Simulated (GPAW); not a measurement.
# Screening of a field by 1T-SrI2 monolayer, part 2 of 2

How does 1T-SrI2 monolayer screen a perpendicular field?

GPAW 26.7.0; GPAW, PAW setups; layer in a repeated cell with vacuum, relaxation of atoms and in-plane cell (the session's first sound run).

So far. Step 8 (In a field): The dipole is now 0.0553 e Å, against 6.1e-4 in the run without a field.

## 9. Field on

Level of this step: GPAW, PAW setups; slab in vacuum (GPAW).

File run.py:

```python
import json
import numpy as np
from ase import Atoms
from gpaw import GPAW, PW
from gpaw.external import ConstantElectricField

slab = Atoms(
    ['I', 'Sr', 'I'],
    positions=[
        [2.42292, 1.39887, 7.00000],
        [0.00000, 0.00000, 8.78937],
        [0.00000, 2.79775, 10.57873]],
    cell=[[4.84584, -0.0, 0.0], [-2.42292, 4.19663, 0.0], [0.0, 0.0, 17.5787]],
    pbc=[True, True, False])

slab.calc = GPAW(mode=PW(400), xc='PBE', kpts={'size': (9, 9, 1), 'gamma': True},
                 occupations={'name': 'fermi-dirac', 'width': 0.05}, nbands='160%',
                 convergence={'density': 1e-05}, maxiter=200,
                 poissonsolver={'dipolelayer': 'xy'},
                 external=ConstantElectricField(0.2, [0, 0, 1]),
                 symmetry={'tolerance': 1e-3}, txt='slab.txt')
result = {}
energy = slab.get_potential_energy()
fermi = slab.calc.get_fermi_level()
v = slab.calc.get_electrostatic_potential().mean((0, 1)) - fermi
n = slab.calc.get_pseudo_density().mean((0, 1))
L = slab.cell[2, 2]
z = np.arange(len(v)) * L / len(v)
low, high = slab.positions[:, 2].min(), slab.positions[:, 2].max()
below, above = np.interp([low - 4.8, high + 4.8], z, v)
slopes = [np.interp(x, z, np.gradient(v, z)) for x in (low - 4.8, high + 4.8)]
eps = np.array([[slab.calc.get_eigenvalues(k, s) for k in range(len(slab.calc.get_ibz_k_points()))]
                for s in range(slab.calc.get_number_of_spins())]) - fermi
top, bottom = eps[eps < 0].max(), eps[eps > 0].min()
dipole = slab.get_dipole_moment()[2]
print(f'energy {energy:.4f} eV, Fermi level {fermi:.4f} eV, dipole {dipole:.5f} e A')
print(f'potential 4.8 A off the faces, from the Fermi level: lower {below:.4f} eV, upper {above:.4f} eV')
print(f'slope of the potential there: lower {slopes[0]:.5f}, upper {slopes[1]:.5f} eV/A')
print(f'nearest levels on the mesh: {top:.4f} and {bottom:.4f} eV')
print('magnetic moment', round(slab.get_magnetic_moment(), 3))
result.update(energy=energy, fermi=fermi, dipole=dipole, below=below, above=above, slopes=slopes, edges=[top, bottom],
              z=z.tolist(), v=v.tolist(), n=n.tolist(), positions=slab.positions.tolist(),
              forces=slab.get_forces(apply_constraint=False).tolist(), moments=slab.get_magnetic_moments().tolist())
json.dump(result, open('result.json', 'w'))
```

Launch:

```
OMP_NUM_THREADS=1 OPENBLAS_NUM_THREADS=1 python run.py
```

Log:

```text
energy -9.8554 eV, Fermi level -1.7304 eV, dipole 0.11066 e A
potential 4.8 A off the faces, from the Fermi level: lower 5.3312 eV, upper 4.3462 eV
slope of the potential there: lower -0.00016, upper 0.00006 eV/A
nearest levels on the mesh: -2.0686 and 2.3127 eV
magnetic moment 0.0
```

Run time: 1.9 min. Hardware: 1 thread of Intel Xeon Platinum 8259CL at 2.50GHz (Skylake/Cascade Lake), shared host; peak memory 0.34 GiB.

Electrostatic potential energy of an electron (without an applied field's), less the Fermi level, planar mean against z:

```tsv
z (Å)	electrostatic potential energy of an electron (without an applied field's), less the Fermi level, planar mean (eV)
0	4.84
1	5.33
2	5.33
3	5.33
4	5.32
5	5.21
6	3.16
7	-9.81
8	-1.99
9	-7.64
10	-3.98
11	-4.75
12	3.76
13	4.32
14	4.35
15	4.35
16	4.35
17	4.35
```

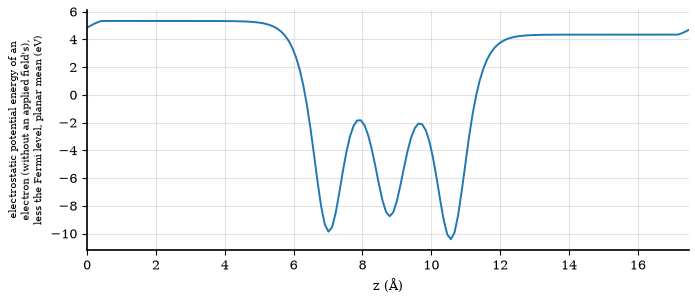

Electrostatic potential energy of an electron (without an applied field's), less the Fermi level, planar mean against z.

The dipole is now 0.111 e Å, against 6.1e-4 in the run without a field.

## 10. In a field

Edit run.py of step 9 so:

```diff
@@ -19,3 +19,3 @@
                  poissonsolver={'dipolelayer': 'xy'},
-                 external=ConstantElectricField(0.2, [0, 0, 1]),
+                 external=ConstantElectricField(0.3, [0, 0, 1]),
                  symmetry={'tolerance': 1e-3}, txt='slab.txt')
```

Log:

```text
energy -9.8693 eV, Fermi level -1.7223 eV, dipole 0.16603 e A
potential 4.8 A off the faces, from the Fermi level: lower 5.5708 eV, upper 4.0930 eV
slope of the potential there: lower -0.00020, upper 0.00004 eV/A
nearest levels on the mesh: -2.0677 and 2.3007 eV
magnetic moment 0.0
```

It took 2 min on 1 thread; peak memory 0.34 GiB.

The electrostatic potential energy of an electron (without an applied field's), less the Fermi level, planar mean by z:

```tsv
z (Å)	electrostatic potential energy of an electron (without an applied field's), less the Fermi level, planar mean (eV)
0	4.83
1	5.57
2	5.57
3	5.57
4	5.56
5	5.44
6	3.36
7	-9.68
8	-1.94
9	-7.66
10	-4.08
11	-4.93
12	3.52
13	4.07
14	4.09
15	4.09
16	4.09
17	4.09
```

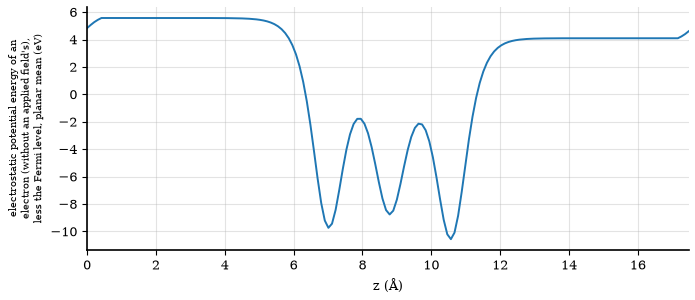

Electrostatic potential energy of an electron (without an applied field's), less the Fermi level, planar mean, plotted against z.

The dipole is now 0.166 e Å, against 6.1e-4 in the run without a field.

## 11. The series

The members are put on one axis.

This step: induced dipole against applied field (GPAW 26.7.0).

Table of dipole along the normal by field:

```tsv
field (V/Å)	dipole along the normal (e·Å)
-0.200	-0.111
-0.100	-0.0553
-0.050	-0.0277
0.000	6.1e-4
0.050	0.0277
0.100	0.0553
0.200	0.111
0.300	0.166
```

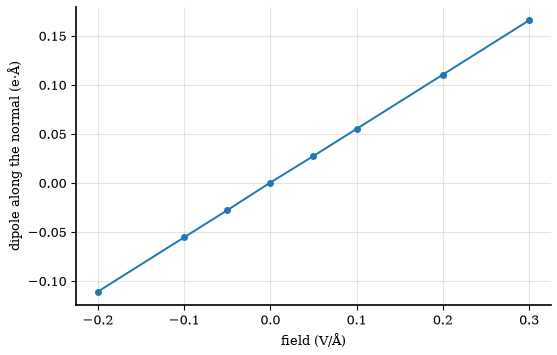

Dipole along the normal against field.

## 12. Summary of results

- work function, both faces (Fermi level placed in the gap by the smearing): 4.48 eV
- ionisation energy from the upper face (highest filled level on the mesh): 6.91 eV
- electron affinity from the upper face (lowest empty Kohn-Sham level on the mesh): 2.52 eV
- dipole along the normal: 6.1e-4 e Å
- induced dipole per field: 0.553 e Å per V/Å
- out-of-plane polarisability per area, α/(ε0 A): 4.92 Å

In words: The field induces 0.553 e Å per V/Å, a polarisable thickness α/(ε0 A) of 4.92 Å beside 3.58 Å between the outermost nuclei. A perfect conductor would give the distance between its two image planes; a dielectric of thickness t gives t(1 - 1/ε). The levels nearest the Fermi level on the mesh lie 4.39 eV apart, so the slab is gapped there: the smearing puts the Fermi level inside the gap, and from either face the ionisation energy is the work function plus 2.4 eV. Both are Kohn-Sham levels on the mesh, and semilocal gaps are too small, so the affinity tends to come out too large and the ionisation energy too small. The induced dipole is linear in the field over this range. The starting lattice was a guess from atomic radii; the relaxation moved it by 7 %. With elements this heavy, spin-orbit coupling can move band edges by tenths of an eV. The small printed dipole stands for a step of -5.4 meV from the lower to the upper face, and the probes find -4.0 meV; values this small are near the numerical noise of both. The layer's cell and atoms come from the relaxation; spin-orbit coupling and temperature are left out.

[Logs are printed without paths, hosts, clocks, repeated set-up lines and the standing remarks that a program may print on its own settings, such as how far it seeks lower states.]

[Hosts, paths, dates, database ids (printed as entryN), source tags and the programs' standing remarks are cut or masked in the printed files.]
